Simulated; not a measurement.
A series of calculations on BH3OClF

### Relaxation

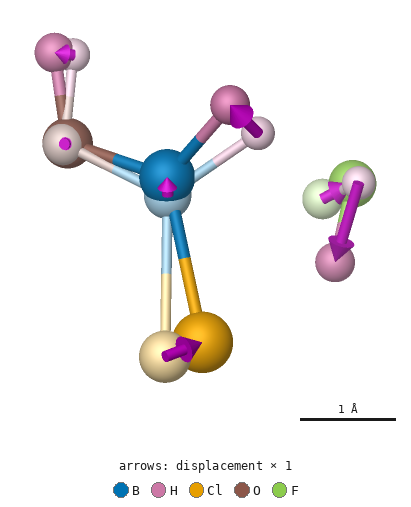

This is a relaxation of BH$_{3}$OClF. The starting structure is drawn faded, the final one solid; purple arrows show the displacements, at their true length. The two geometries are superimposed by the best rigid fit.

The picture is a ball-and-stick view, seen at a tilt.

The run was meant to prepare an end point of a later path (reaction) calculation, from a guessed geometry; whether the relaxed structure still is that end point isn't judged here.

All numbers below come from RKS PBE0/def2-SVP.

The input:
```yaml
crystal:
  periodic: [false, false, false]
  atoms:
    - { symbol: B, position_ang: [0.06586, -0.328565, -0.084565] }
    - { symbol: H, position_ang: [0.075125, -0.470131, 1.107473] }
    - { symbol: Cl, position_ang: [1.611893, -0.280055, -0.917756] }
    - { symbol: O, position_ang: [-1.058694, -0.350753, -0.81103] }
    - { symbol: H, position_ang: [-1.857564, -0.390236, -0.276715] }
    - { symbol: F, position_ang: [0.001422, 1.983671, 0.926718] }
    - { symbol: H, position_ang: [0.361359, 1.332669, 1.474774] }
basis:
  gaussian: { orbitals: def2-SVP }
hamiltonian:
  xc: pbe0
relax:
  f_tol: 0.03
  max_steps: 50
```

Command:
```bash
dft run input.yaml --threads 2 --pin off --max-ram 3072MiB --backend cpu --events-out ev --progress --plain --runs-dir out
```

Describe the change and its energy.

Answer. Over 18 accepted moves (23 points after the start) the energy falls by 14.5 kJ/mol. Largest force component: 0.34 eV/Å at the start, 0.017 eV/Å at the end. The line search rejected the trial steps at points 2, 4, 9, 13, 22 of the run, counted from 0. The atom that moves furthest after the best rigid fit is H7 (0.94 Å). By element the largest moves are H 0.94 Å, Cl 0.50 Å, F 0.37 Å, B 0.21 Å, O 0.10 Å. Among the contacts that change: B1–Cl3 1.757 → 1.781 Å, B1–O4 1.339 → 1.334 Å, F6–H7 0.924 → 0.928 Å. Among the angles between lasting bonds that change: Cl3–B1–O4 118.8° → 116.8°.

### Relaxation

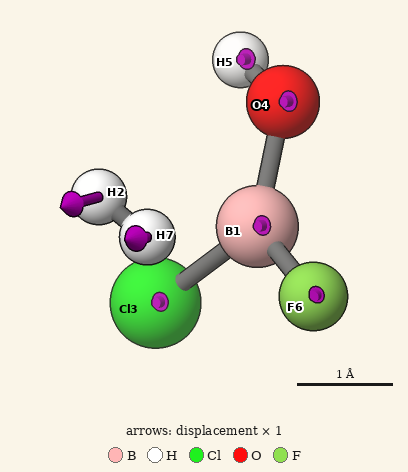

A relaxation of BH3OClF. The starting structure is drawn; purple arrows show the displacements, at their true length. The two geometries are superimposed by the best rigid fit.

The picture is a ball-and-stick view, seen from a free direction.

The run was meant to prepare an end point of a later path (reaction) calculation, from a guessed geometry; whether the relaxed structure still is that end point isn't judged here.

All numbers below come from RKS PBE0/def2-SVP. Set-up: no spin polarisation; force threshold 0.03 eV/Å; at most 50 steps.

**What happened in the run?**

Over 10 accepted moves (12 points after the start) the energy falls by 3.49 kcal/mol. Largest force component: 1.7 eV/Å at the start, 0.021 eV/Å at the end. The line search rejected the trial steps at points 3, 11 of the run, counted from 0. The forces were under the threshold at step 5 (counted from 0), but the run went on from there. H2 moves most after the best rigid fit: 0.74 Å. Largest moves by element: H 0.74 Å, O 0.27 Å, B 0.25 Å, Cl 0.23 Å, F 0.19 Å. Among the contacts that change: H2–H7 0.718 → 0.761 Å.

### Path

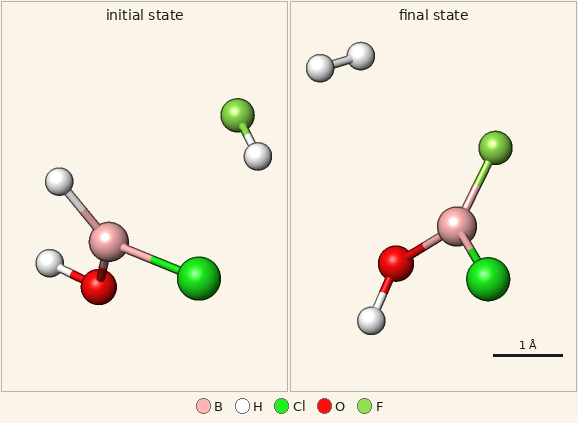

The two relaxed end points of a path for BH$_{3}$OClF, made up at the start of BH₂OCl and HF. The picture is a ball-and-stick view, seen from a free direction.

These are results of RKS PBE0/def2-SVP, not measurements.

Settings: 5 movable images; climbing image; force threshold 0.03 eV/Å; iteration limit 60.

Start:
```xyz
7

B    -0.0521   -0.4726    0.0531
H    -0.1514   -0.9918    1.1324
Cl    1.5665    0.0180   -0.5053
O    -1.0632   -0.2918   -0.7986
H    -1.9127   -0.5610   -0.4324
F     0.0264    2.0014    1.2308
H     0.7859    1.7943    0.7389
```

End:
```xyz
7

B    -0.1859    0.5571   -0.5743
H     0.5726   -0.2284    2.5908
Cl    1.2127   -0.2429   -1.3013
O    -1.4147    0.0251   -0.6090
H    -1.4522   -0.8245   -1.0593
F    -0.0093    1.7213    0.0170
H     0.4762    0.4889    2.3550
```

Predict the minimum-energy path and its barrier.

The energy climbs by 1.00 eV to image 2 and then falls by 2.15 eV, so the end point sits at −1.15 eV. Breaking: B1–H2 (1.20 → 1.35 at the top → 3.35 Å), F6–H7 (0.93 → 1.15 at the top → 2.69 Å). Forming: B1–F6 (2.74 → 1.66 at the top → 1.32 Å), H2–H7 (2.97 → 1.05 at the top → 0.76 Å). The band converged in 35 iterations, with a climbing image at the top. At the top, the vibrational analysis gives one imaginary mode (1138i cm⁻¹), as a transition state must have.

Energies of the converged images:

| image | path (Å) | E (eV) |
| --- | --- | --- |
| 0 | 0.00 | 0.000 |
| 1 | 1.21 | 0.127 |
| 2 | 2.43 | 0.996 |
| 3 | 3.70 | -1.068 |
| 4 | 4.97 | -1.129 |
| 5 | 6.24 | -1.124 |
| 6 | 7.51 | -1.153 |

The geometry at the top of the path:

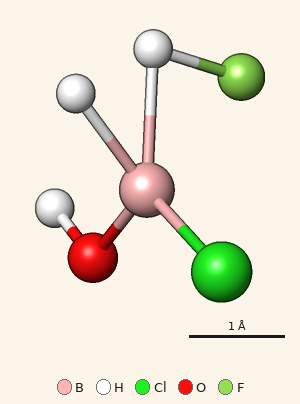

Limits of the set-up: the start holds two separate molecules, 2.3 Å apart at their closest, whose relative position is a soft coordinate and is computed without a dispersion correction.

The run took 2.8 min on 2 threads of Arm Neoverse V2, on a shared host, peak memory 0.17 GiB.
